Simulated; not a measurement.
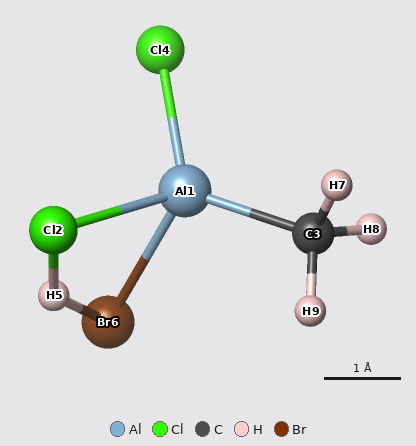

Fig. 1: The structure as given in the input (ball-and-stick view, seen at a tilt; atoms are numbered from 1 in the order of the input). Sticks mark near contacts. Bond lengths as drawn: Al–Br 2.50 Å, Al–C 1.93 Å, Al–Cl 2.10 to 2.27 Å, Br–H 1.66 Å, Cl–H 1.63 Å and C–H 1.09 Å.

# CH4AlBrCl2: a changed input and its effect

System: CH4AlBrCl2.
Method of run 1: RKS SPW92 (LDA)/def2-SVP.

The geometry comes from this level: PBE0-D4/def2-TZVP. Text and figures count atoms from 1; the logs count them from 0 in places.

**Input file, run 1**
```yaml
crystal:
  periodic: [false, false, false]
  atoms:
    - {symbol: Al, position_ang: [-0.103700, 0.345350, 0.529422]}
    - {symbol: Cl, position_ang: [2.038571, -0.017040, 1.201850]}
    - {symbol: C, position_ang: [-0.339269, 0.249552, -1.382358]}
    - {symbol: Cl, position_ang: [-0.983171, 1.821545, 1.732425]}
    - {symbol: H, position_ang: [1.041760, -1.231848, 1.617311]}
    - {symbol: Br, position_ang: [-0.487607, -1.877862, 1.607844]}
    - {symbol: H, position_ang: [0.074890, 1.140301, -1.863559]}
    - {symbol: H, position_ang: [-1.400474, 0.196918, -1.639936]}
    - {symbol: H, position_ang: [0.159000, -0.626916, -1.802999]}
basis:
  gaussian: {orbitals: def2-SVP}
hamiltonian: {xc: lda}
```

Command:
```bash
dft run in.yaml --threads 8 --pin off --events-out ev --progress --plain --max-ram 19148MiB
```

Hardware: 8 threads of Arm Neoverse V1, 23 GiB of memory available, shared host.

**Output (run 1)**
```
Functional definition: SPW92
  exchange = slater_x
  correlation = pw_c
1318 factors; their error is unknown
mean field evaluation 1: about -102550.1148 eV, gradient 6.0e1 eV
mean field evaluation 2: about -102532.4283 eV, gradient 8.8e1 eV
mean field evaluation 4: about -102558.8657 eV, gradient 6.2e0 eV
mean field evaluation 8: about -102558.8579 eV, gradient 1.6e-1 eV
mean field evaluation 16: about -102558.8579 eV, gradient 8.0e-5 eV
mean field -102558.85789850 eV, -3768.9685108792 hartree, gradient 8.0e-5 eV, S^2 0.000000; 0 other end points of the search recorded, 0 dependent functions left out
reference -102558.85793295 eV, -3768.9685121452 hartree; 46, 46 occupied and 74, 74 virtual orbitals, 1318 factors
Total energy: -102558.85793295 eV, -3768.9685121452 hartree
```

The input of run 2 differs as follows (lines with − go, lines with + come):
```diff
-    - {symbol: Al, position_ang: [-0.103700, 0.345350, 0.529422]}
-    - {symbol: Cl, position_ang: [2.038571, -0.017040, 1.201850]}
-    - {symbol: C, position_ang: [-0.339269, 0.249552, -1.382358]}
-    - {symbol: Cl, position_ang: [-0.983171, 1.821545, 1.732425]}
-    - {symbol: H, position_ang: [1.041760, -1.231848, 1.617311]}
-    - {symbol: Br, position_ang: [-0.487607, -1.877862, 1.607844]}
-    - {symbol: H, position_ang: [0.074890, 1.140301, -1.863559]}
-    - {symbol: H, position_ang: [-1.400474, 0.196918, -1.639936]}
-    - {symbol: H, position_ang: [0.159000, -0.626916, -1.802999]}
+    - {symbol: Al, position_ang: [-0.463224, 0.150189, 0.550522]}
+    - {symbol: Cl, position_ang: [2.065916, -0.020265, 1.133492]}
+    - {symbol: C, position_ang: [-0.375297, 0.237776, -1.377225]}
+    - {symbol: Cl, position_ang: [-0.962962, 1.839419, 1.699121]}
+    - {symbol: H, position_ang: [1.709675, -1.117374, 1.718688]}
+    - {symbol: Br, position_ang: [-0.871654, -1.863404, 1.578528]}
+    - {symbol: H, position_ang: [0.154429, 1.134737, -1.708505]}
+    - {symbol: H, position_ang: [-1.383687, 0.276809, -1.799614]}
+    - {symbol: H, position_ang: [0.126803, -0.637887, -1.795009]}
```

Predict how the results change.

With the same method and basis, run 2 lies 3.3 kcal/mol higher.

**Output (run 2)**
```
Functional definition: SPW92
  exchange = slater_x
  correlation = pw_c
1318 factors; their error is unknown
mean field evaluation 1: about -102549.8532 eV, gradient 6.0e1 eV
mean field evaluation 2: about -102532.9914 eV, gradient 8.7e1 eV
mean field evaluation 4: about -102558.7125 eV, gradient 6.5e0 eV
mean field evaluation 8: about -102558.7150 eV, gradient 1.6e-1 eV
mean field evaluation 16: about -102558.7151 eV, gradient 6.6e-5 eV
mean field -102558.71509466 eV, -3768.9632629350 hartree, gradient 6.6e-5 eV, S^2 0.000000; 0 other end points of the search recorded, 0 dependent functions left out
reference -102558.71512959 eV, -3768.9632642184 hartree; 46, 46 occupied and 74, 74 virtual orbitals, 1318 factors
Total energy: -102558.71512959 eV, -3768.9632642184 hartree
```

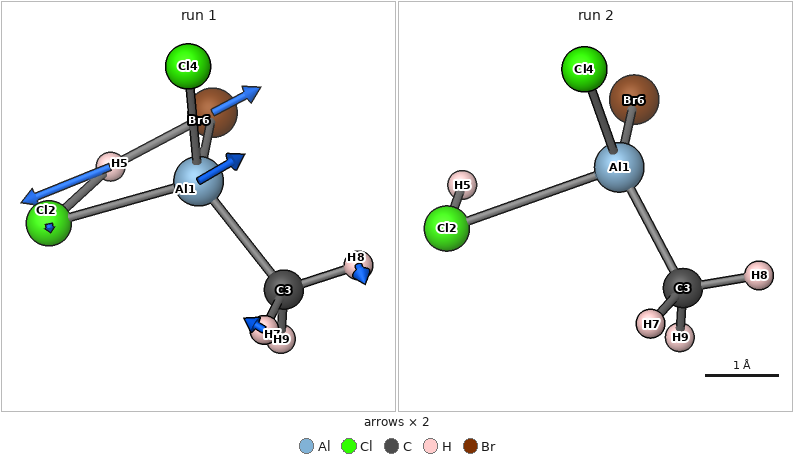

Fig. 2: The two input geometries at one scale (ball-and-stick view, seen at an oblique angle). The blue arrows on the first give the shifts of the atoms after the best rigid fit, magnified 2 times. The largest move after the best rigid fit is that of H5, 0.68 Å. By element the largest moves are H 0.68 Å, Al 0.41 Å, Br 0.39 Å, Cl 0.07 Å, C 0.04 Å. Among the contacts that change: H5–Br6 1.660 → 2.691 Å, Cl2–H5 1.625 → 1.293 Å, Al1–Cl2 2.274 → 2.601 Å, Al1–Br6 2.501 → 2.297 Å.

**The two runs side by side**

| quantity | run 1 | run 2 |
| --- | --- | --- |
| outcome | converged | converged |
| total energy (hartree) | −3768.968512 | −3768.963264 |
| basis functions | 120 | 120 |

Timing: of two timed runs behind this (inputs of 9 atoms), the shorter needed 0.4 s of wall time and the longer 0.45 s, on 8 threads of Arm Neoverse V1. The machines were shared with other jobs. The program was a development build.
